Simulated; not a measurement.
# Zn: further runs on a relaxed guess, part 4 of 4

The task, for Zn: see whether it has a gap, which orbitals make up the states near it and how charge is shared, tighten the relaxation, test it by its phonons and see how the gap depends on the functional.

DFT PBE, scalar-relativistic, plane waves, PAW. Earlier steps stand in the parts before.

## 6. The same geometry with LDA

input.yaml

```yaml
crystal:
  lattice:
    - [2.5574698433, 2.699e-07, 0.0]
    - [-1.2787351554, 2.2148337188, 0.0]
    - [0.0, 0.0, 29.9064687634]
  atoms:
    - { symbol: Zn, position: [0.0, 0.0, 0.3337210826] }
    - { symbol: Zn, position: [0.0, 0.0, 0.2347178106] }
  periodic: [true, true, false]
basis:
  ecutwfc: 420
kpoints:
  mp_grid: { grid: [24, 24, 1] }
  band_path:
    path:
      - [0.0, 0.0, 0.0]
      - [0.5, 0.0, 0.0]
      - [0.33333333, 0.33333333, 0.0]
      - [0.0, 0.0, 0.0]
    npoints: 14
hamiltonian:
  xc: lda
scf:
  occupations: { method: gaussian, width: 0.1 }
  n_extra_bands: 6
output:
  forces: true
  stress: true
  eigenvalues: true
  populations: true
  dos: { projected: true, de: 0.02, nscf_kmesh: { grid: [29, 29, 1] } }
  bader: true
  write_density: true
  write_potential: true
  elf: true
  volumetric_format: npy
```

Started as:

```bash
> dft run input.yaml --threads 1 --pin off --max-ram 2048MiB --backend cpu --events-out ev --progress --plain --runs-dir out
```

Log:

```text
Warning: RAYON_NUM_THREADS=1 ignored (pool sized by the plan → 1); use --threads N
scf.n_extra_bands = 6 over 12 filled bands (N_el = 24.0): the run solves 18 bands
Engine: dft, x86_64-unknown-linux-gnu
Pseudopotentials: kind: paw
Pseudopotential: Zn, paw, valence charge 12, recommended cutoff 420 eV (normal), Zn.paw
Functional definition: SPW92
  exchange = slater_x
  correlation = pw_c
Crystal: 2 atoms, lattice volume = 169.401 Å³
Basis set: ecut = 420 eV, 3393 PW (Γ)
Bands: 18, of which v1, the nominal top of the filled ones, is band 12 counted from 1 (11 counted from 0)
Symmetry: 24 space group operations
Space group: P6/mmm (ITA 191), of the structure as read, at distance tolerance 5.5e-5 Å
k-points: 61 of 576
Non-local potential: Zn, projectors of the file, l = 0: 2, l = 1: 2, l = 2: 3, l = 3: 1
PAW form: soft (Blöchl's): semilocal exchange-correlation on the pseudo side does not see the compensation charge
PAW frozen core: Zn, regenerated for the run's functional, and the local potential with it (the file was generated under x = pbe(κ = 0.804, μ = 0.2195149727645171), c = pbe(β = 0.06672455060314922))
PAW one-centre angular grid: Zn, 590 points (default); XC on 64 Gauss nodes
Initial density: superposition of atomic densities (neutral atoms: chi_scale 0, normalization atom), corrected by the library's trained network
Initial wavefunctions: pseudopotential atomic-orbital guess
Functional: x = slater, c = lda
SCF iter   1: F=—  HF=-6491.921703 eV  |F-HF|=—  |Δ(HF+E_count)|=         —  Δρ=2.35e-3  dr2=5.10e-2  ethr=1.77e-3  ⟨swp⟩=11.9  Hψ=9219  notcnv=0  defer=4
preconditioner: auto → LDOS  [metal: Δε(μ)=0.150 eV  Ē_g=12.189 eV  σ=0.100 eV  W_gap=0.48  n_scr=18 (ndim 8)  ℏωp=14.0 eV  f_vac=0.759  D(μ)=0.53/eV (n_scr^D=6)  β→1.0]
SCF iter   2: F=—  HF=-6491.930482 eV  |F-HF|=—  |Δ(HF+E_count)|=   8.78e-3  Δρ=3.14e-3  dr2=8.47e-2  ethr=2.13e-4  ⟨swp⟩=3.5  Hψ=3268  notcnv=0  defer=78
SCF iter   3: F=—  HF=-6491.912480 eV  |F-HF|=—  |Δ(HF+E_count)|=   1.80e-2  Δρ=7.29e-4  dr2=3.75e-3  ethr=2.13e-4  ⟨swp⟩=3.1  Hψ=2104  notcnv=0  defer=78
SCF iter   4: F=—  HF=-6491.911879 eV  |F-HF|=—  |Δ(HF+E_count)|=   6.01e-4  Δρ=3.15e-4  dr2=9.20e-5  ethr=1.56e-5  ⟨swp⟩=3.0  Hψ=2122  notcnv=0  defer=78
SCF iter   5: F=—  HF=-6491.911821 eV  |F-HF|=—  |Δ(HF+E_count)|=   5.82e-5  Δρ=8.04e-5  dr2=6.49e-6  ethr=3.83e-7  ⟨swp⟩=3.0  Hψ=2394  notcnv=0  defer=78
SCF iter   6: F=—  HF=-6491.911828 eV  |F-HF|=—  |Δ(HF+E_count)|=   6.96e-6  Δρ=1.08e-5  dr2=1.74e-7  ethr=2.70e-8  ⟨swp⟩=2.8  Hψ=2017  notcnv=0  defer=78
SCF iter   7: F=-6491.911828 eV  HF=-6491.911828 eV  |F-HF|=3.60e-8  |Δ(HF+E_count)|=   1.51e-7  Δρ=1.89e-6  dr2=5.68e-9  ethr=4.17e-10  ⟨swp⟩=22.4  Hψ=12902  notcnv=0
SCF 1 converged in 7 iterations: F = -6491.911828 eV  dr2 = 5.68e-9
NSCF: frozen V_eff on 43 k-points
NSCF: frozen V_eff on 85 k-points
WARN: The output density's exchange-correlation potential varies sharply where the density is thin. Do not read a vacuum level from v_tot or v_xc, or from such a field of the output density. On a cell that repeats whose density bears no net charge and no dipole along the vacuum's axis use v_es (v_loc + v_h of the components); under efield.dipole_correction with no amplitude use v_es + v_field, which holds any external_charges[].barrier, or the levels of the report's work_function block, which leave it out; under a non-zero efield.amplitude the vacuum is tilted and has no level; on a cell that repeats and bears such a dipole with no correction it is tilted too, and efield.dipole_correction with no amplitude gives each side of its ramp a level where efield: is served; in a cell that repeats whose density bears a net charge (total_charge, or a fill off its count) it is curved and has none; of a slab under crystal.periodic whose density bears no net charge use v_es, which has a level on each side, short of where the two are joined; of another it falls or rises all the way out and has none; of a slab beside external_charges read slab_vacuum_level instead, which it has where they leave it neutral. The grid or the basis barely resolves most such structure, and the values can differ between equally converged runs; as a rule a tighter scf.convergence.dr2_threshold does not remove it. Where the density itself ripples (under the LDA too) a higher basis.ecutwfc lessens it. The files hold the spikes' plane waves up to the density's cutoff. Files: v_tot_of_output_density and the like, and their columns of v_z.tsv (output.write_potential); v_xc_of_output_density and the like, and their columns of v_comp_z.tsv (output.write_potential_components). Measured: with its Gaussian average of σ = 0.25 Å subtracted twice, the exchange-correlation potential is over 0.1 eV at 155 of the grid points where the equally averaged density (valence and model cores) is under 1e-3 e/Å³, and 0.333 eV at the most among them, at an averaged density of 6.0e-5 e/Å³. The input density's (outcome.potential() and, of a run that writes arrays, v_tot and v_xc) is over 0.1 eV, so measured, at 193 points of its own thin density, 0.331 eV at the most. See output.write_potential in the manual, Limitations
SCF converged after 7 iterations
Free energy (F): -6491.911828 eV
Harris-Foulkes:  -6491.911828 eV  (|F-HF|=3.60e-8)
Internal energy: -6491.908903 eV  (E = F + TS)
E sigma→0 (E₀):  -6491.910366 eV
Entropy (-TS):   -0.002925 eV (-1.463 meV/atom)
Fermi energy:    -4.405926 eV
--- Per-component energies (eV) ---
  E_band       = -269.302384
  E_kinetic    = 262.175054
  E_local      = -55883.566049  (includes V_loc(G=0)·N_el)
  E_nonlocal   = 1225.784760
  E_hartree    = 27508.931975
  E_xc         = -271.137626
  E_vxc        = -106.969861  (∫ρ·V_xc dr)
  E_paw        = -3505.583344  (= ΣΔE_a)
  E_vpaw       = -784.595730  (= ΣTr[D̂ρ^β])
  E_aug_tail   = -0.000751  (compensation charges beyond the density's cutoff)
  E_ewald      = 24168.372795
  E_core_change = 3.114283  (= ΣΔE_core)
  E_smearing   = -0.002925  (= −TS)
  E_closure    = 0.000000  (closes the sum)
  Σ components = -6491.911828   (vs F -6491.911828, Δ=0.00e0)
--- Forces (eV/Å), atoms counted from 1 ---
  atom   1  Zn    -0.00000000     0.00000000    -0.15723099
  atom   2  Zn    -0.00000000    -0.00000000     0.15723099
  max |Σ_I F_I| component: 6.21e-20 eV/Å
--- 2D stress c σ (N/m, compression-positive) ---
       -5.572986      -0.000000      -0.000000
       -0.000000      -5.572986      -0.000000
        0.000000       0.000000       0.000000
  P = ½ c Tr σ = -5.5730 N/m
--- Band table (eV; the first three rows and the last of 61) ---
  k-point 0: bands = ["-13.7572", "-13.2617", "-12.0535", "-11.9705", "-11.9705", "-11.9588", "-11.9588", "-11.4046", "-11.4046", "-11.3550", "-11.3550", "-10.5787", "-6.4884", "-2.9237", "-0.4263 (-0.4330°)", "0.0500 (-0.0396°?)", "0.6877", "1.0534"]
  k-point 1: bands = ["-13.7043", "-13.2215", "-12.0447", "-11.9789", "-11.9669", "-11.9558", "-11.9442", "-11.4229", "-11.4073", "-11.3725", "-11.3574", "-10.5530", "-6.4182", "-2.8660", "-0.3737 (-0.3804°)", "0.1044 (0.0142°?)", "0.7405", "1.1080"]
  k-point 2: bands = ["-13.5494", "-13.1060", "-12.0225", "-11.9981", "-11.9891", "-11.9125", "-11.9012", "-11.4724", "-11.4218", "-11.4152", "-11.3644", "-10.4744", "-6.2114", "-2.6938", "-0.2158 (-0.2225°)", "0.2675 (0.1756°?)", "0.8986", "1.2717"]
  k-point 60: bands = ["-12.0387", "-12.0387", "-11.9333", "-11.9333", "-11.9270", "-11.9270", "-11.8388", "-11.8388", "-11.6996", "-11.4204", "-2.3065", "-2.3065", "-2.0822", "-1.0323", "-1.0323", "0.0226", "2.6429", "5.5488"]
  ° read free of the cell's end (the report's vacuum.weakly_bound_levels)
  °? not known for the slab's own: over its row's bound_up_to_ev there, or no deeper under its free states than its continued_xc_part_ev in size
--- Löwdin populations: 2 sites ---
  site symbol       q [e]
     0     Zn     11.4526
     1     Zn     11.4526
  spilling = 0.045616 (of n_electrons = 24.000000)
--- Bader charges: 2 sites ---
  site symbol  charge [e]  shift [e]
     0     Zn      0.0000     0.0000
     1     Zn      0.0000     0.0000
  estimated error of the sums over rays = 2.3e-4 e
```

It took 26 s on 1 thread of Intel Xeon 6975P-C (Granite Rapids), shared host; peak memory 0.52 GiB.

Site by site:

| atom | Löwdin electrons | Bader charge (e) | Bader volume (Å³) |
| --- | --- | --- | --- |
| Zn1 | 11.45 | +0.00 | 20.6 |
| Zn2 | 11.45 | +0.00 | 20.6 |

The Löwdin counts miss 1.09 of the 24 electrons, which the atomic orbitals do not span, so they are no charges.

bands.tsv at the labelled points (eV, zero at the Fermi level; the bands nearest the Fermi level):

| point | band 9 | band 10 | band 11 | band 12 | band 13 | band 14 | band 15 | band 16 |
| --- | --- | --- | --- | --- | --- | --- | --- | --- |
| Γ | -7.00 | -6.95 | -6.95 | -6.17 | -2.08 | 1.48 | 3.98 | 4.46 |
| M | -6.63 | -6.63 | -1.43 | -0.18 | 0.27 | 2.12 | 4.97 | 7.78 |
| K | -7.29 | -7.01 | 2.10 | 2.10 | 2.32 | 3.37 | 3.37 | 4.43 |
| Γ | -7.00 | -6.95 | -6.95 | -6.17 | -2.08 | 1.48 | 3.98 | 4.46 |

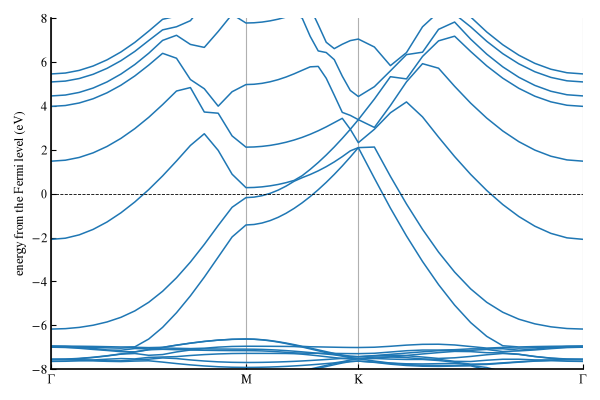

Bands along the path.

Counts of states by energy window (eV from the Fermi level), total and by projection:

| from | to | total | Zn 4s | Zn 3d |
| --- | --- | --- | --- | --- |
| -8 | -7 | 13.94 | 0.24 | 13.68 |
| -7 | -6 | 4.06 | 0.24 | 3.81 |
| -6 | -5 | 0.60 | 0.45 | 0.13 |
| -5 | -4 | 0.49 | 0.42 | 0.05 |
| -4 | -3 | 0.47 | 0.39 | 0.03 |
| -3 | -2 | 0.47 | 0.35 | 0.02 |
| -2 | -1 | 0.69 | 0.27 | 0.02 |
| -1 | 0 | 0.64 | 0.17 | 0.01 |
| 0 | 1 | 0.59 | 0.17 | 0.01 |
| 1 | 2 | 0.68 | 0.14 | 0.01 |
| 2 | 3 | 0.99 | 0.21 | 0.01 |
| 3 | 4 | 0.87 | 0.17 | 0.01 |
| 4 | 5 | 1.42 | 0.11 | 0.00 |

The solved bands begin to run out at 5.5 eV, so nothing above is shown.

A further 3 or so states lie below the table's range.

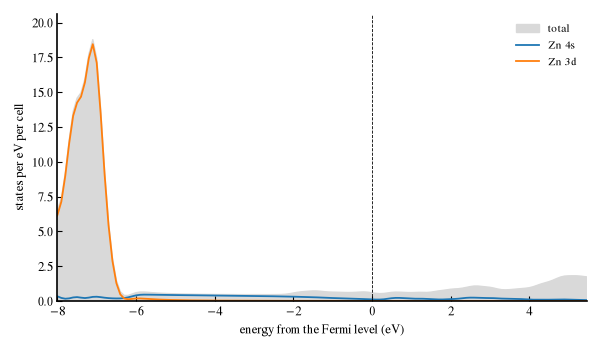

Total and projected density of states, smoothed over about 0.40 eV.

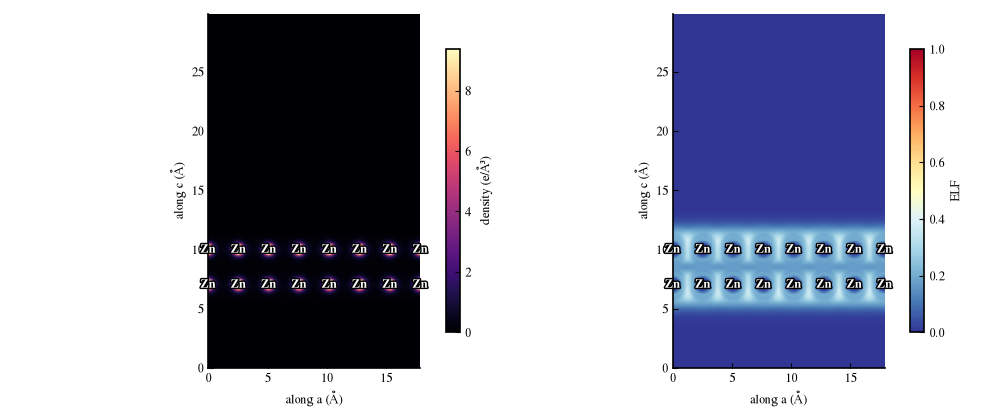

Density (left) and ELF (right) in a lattice plane of the grid's cell (edges 2.56 and 29.91 Å, at 0.000 of the third edge), which holds Zn. Only atoms in the plane are labelled; the density scale stops at 9.38 e/Å³. Both are smooth fields of the valence electrons: close to the nuclei they are not physical.

## 7. Changing settings: xc_grid 3

input.yaml

```yaml
crystal:
  lattice:
    - [2.5574698433, 2.699e-07, 0.0]
    - [-1.2787351554, 2.2148337188, 0.0]
    - [0.0, 0.0, 29.9064687634]
  atoms:
    - { symbol: Zn, position: [0.0, 0.0, 0.3337210826] }
    - { symbol: Zn, position: [0.0, 0.0, 0.2347178106] }
  periodic: [true, true, false]
basis:
  ecutwfc: 420
  xc_grid: 3
kpoints:
  mp_grid: { grid: [24, 24, 1] }
hamiltonian:
  xc: lda
scf:
  occupations: { method: gaussian, width: 0.1 }
output:
  forces: true
  eigenvalues: true
  stress: true
```

Started as:

```bash
> dft run input.yaml --threads 1 --pin off --max-ram 2048MiB --backend cpu --events-out ev --progress --plain --runs-dir out
```

Log (excerpt; [...] marks lines left out):

```text
Warning: RAYON_NUM_THREADS=1 ignored (pool sized by the plan → 1); use --threads N
[...]
Pseudopotentials: kind: paw
Pseudopotential: Zn, paw, valence charge 12, recommended cutoff 420 eV (normal), Zn.paw
Functional definition: SPW92
[...]
Crystal: 2 atoms, lattice volume = 169.401 Å³
Basis set: ecut = 420 eV, 3393 PW (Γ), exchange–correlation on 54×54×600 points (27 copies of the dense FFT grid, shifted against one another)
[...]
  atom   2  Zn     0.00000000    -0.00000000     0.15734833
[...]
--- 2D stress c σ (N/m, compression-positive) ---
       -5.572973      -0.000000      -0.000000
       -0.000000      -5.572973      -0.000000
        0.000000       0.000000       0.000000
  P = ½ c Tr σ = -5.5730 N/m
--- Band table (eV; the first three rows and the last of 61) ---
  k-point 0: bands = ["-13.7573", "-13.2618", "-12.0536", "-11.9706", "-11.9706", "-11.9589", "-11.9589", "-11.4047", "-11.4047", "-11.3551", "-11.3551", "-10.5789", "-6.4885", "-2.9240", "-0.4263", "0.0583"]
[...]
```

Wall time 7.2 s (1 thread of Intel Xeon 6975P-C (Granite Rapids), shared host); peak memory 0.5 GiB.

| run | ending | energy change | gap (eV) | force (eV/Å) | cycles | time |
| --- | --- | --- | --- | --- | --- | --- |
| step 6 | converged | 0 | 0.00 | 0.16 | 7 | 26 s |
| variant | converged | 0.0 meV/atom | 0.00 | 0.16 | 7 | 7.2 s |

Changing the numerical grids hardly moves the energy: 0.0 meV/atom.

## 8. Comparison of the levels of theory

| level | gap (eV) | pressure (GPa) | CPU time | against the first |
| --- | --- | --- | --- | --- |
| PBE | 0.00 | n/a | 25 s | × 1 |
| LDA | 0.00 | n/a | 24 s | × 0.94 |

All at the geometry relaxed with the first.

## 9. What came out

This closing draws on all 4 parts.

| quantity | value |
| --- | --- |
| gap | none (metal) |
| states at the Fermi level | 0.57 per eV per cell |
| Bader charges | Zn +0.00 e |
| optical modes at Γ | 42i to 81 cm⁻¹ |
| gap (LDA) | none (metal) |
| states at the Fermi level (LDA) | 0.56 per eV per cell |
| Bader charges (LDA) | Zn +0.00 e |

What this shows: It comes out metallic. The structure is unstable at the zone centre: 2 of 3 optical modes are imaginary (lowest 42i cm⁻¹). All levels find a metal. In a metal such response values depend on mesh and smearing, which were not converged here.
